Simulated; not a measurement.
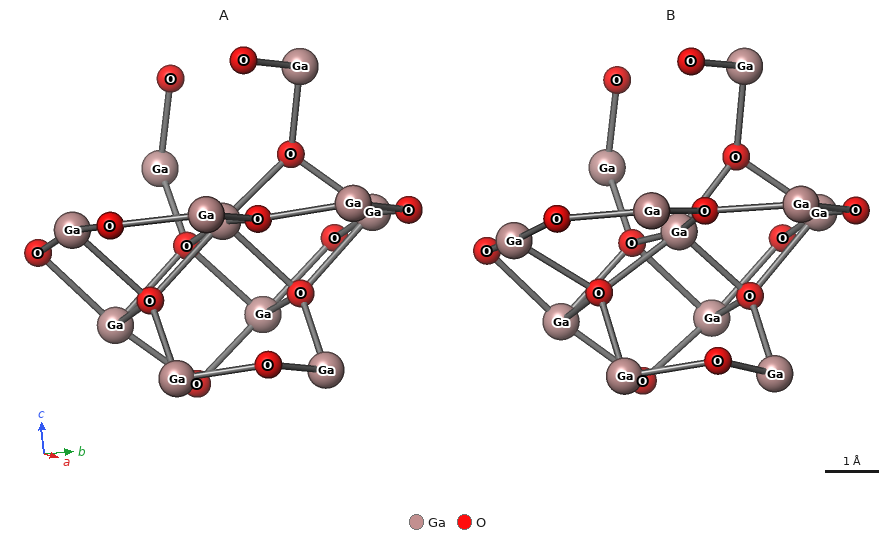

Two geometries of a defect cell of composition Ga₄₇O₇₁ (cell charge +1), drawn at one scale. One is the start of a relaxation, the other its converged end. The picture is a ball-and-stick view of the atoms within 4.2 Å of the atom that moves most (axes of the cell of the calculation (origin shifted)), seen slightly off an axis.

Level of theory: DFT, PBEsol, PAW, plane waves. (plane-wave cutoff 420 eV; k-point mesh 1 × 1 × 1; mesh shifted by (0.25, 0.25, 0.25); collinear spin; atoms relaxed in a fixed cell; force threshold 0.03 eV/Å; at most 80 steps)

**Which one is relaxed?**

Structure B is the relaxed one. Over 6 geometry steps the energy falls by 2.556 eV per cell of the calculation. The largest force component goes from 2.5 to 0.0063 eV/Å. A Ga atom moves most: 0.27 Å along [1 3 −3]. Largest moves by element: Ga 0.27 Å, O 0.16 Å. The cell stays as it was. Among the contacts that change: Ga–O 2.085 → 1.910 Å, Ga–O 1.981 → 2.132 Å, Ga–O 2.047 → 2.192 Å, Ga–O 2.114 → 1.999 Å. Among the angles between lasting bonds that change: Ga–O–Ga 94.8° → 115.1°, O–Ga–O 90.5° → 103.9°, O–Ga–O 93.5° → 105.0°. The run took 29 s on 1 × NVIDIA GB300 Max-Q with 8 threads of Arm Neoverse-V2, peak memory 2.5 GiB.

Limits of the set-up: the cell is charged, on a uniform background, and energies carry no finite-size correction.
